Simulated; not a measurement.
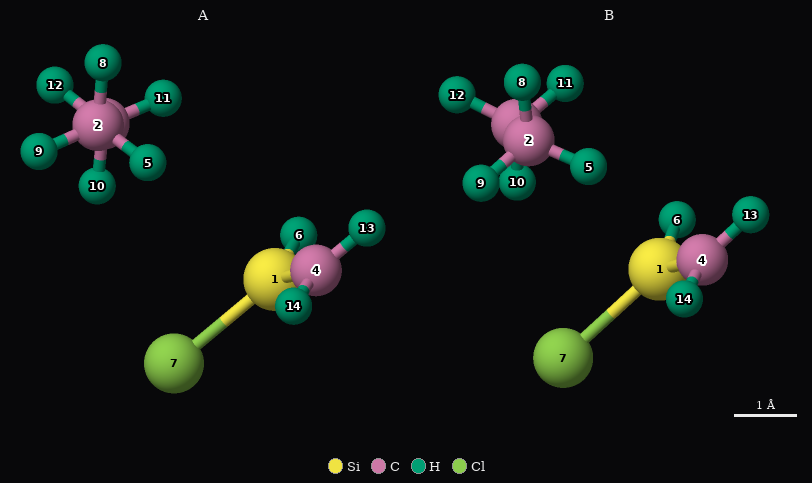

Two geometries of C3H9ClSi, drawn at one scale. One is the start of a relaxation, the other its converged end. Style: ball-and-stick. Shown from a free direction.

Theory: UKS PBE0-D4/6-31G. (collinear spin; force threshold 0.03 eV/Å; at most 50 steps)

**Which geometry has the lower energy?**

Structure A is the relaxed one. The run was meant to prepare an end point of a later path (reaction) calculation, from a guessed geometry; whether the relaxed structure still is that end point isn't judged here. The energy falls by 0.269 eV in 12 accepted moves (13 points after the start). The largest force component goes from 0.91 to 0.026 eV/Å. The line search rejected the trial step at point 11 of the run, counted from 0. The forces were under the threshold at step 9 (counted from 0), but the run went on from there. The largest move after the best rigid fit is that of an H atom, 0.78 Å. Largest moves by element: H 0.78 Å, C 0.48 Å, Si 0.40 Å, Cl 0.32 Å. Some distances before and after: C–H 1.084 → 1.097 Å, C–Si 1.712 → 1.717 Å. Among the angles between lasting bonds that change: C–C–H 113.6° → 111.3°.

Limits of the set-up: the start holds two separate molecules, 2.4 Å apart at their closest, whose relative position is a soft coordinate; the basis has no polarisation functions, which atoms past neon need.

Cost: the PBE0-D4/6-31G relaxation behind this (14 atoms in its input) took 32 s of wall time on 2 threads of Intel Xeon 6975P-C (Granite Rapids), with a peak memory of 0.28 GiB. Command: `dft run input.yaml --threads 2 --pin off --max-ram 3072MiB --backend cpu --events-out ev --progress --plain --runs-dir out`. The host was shared, and the program was a development build.
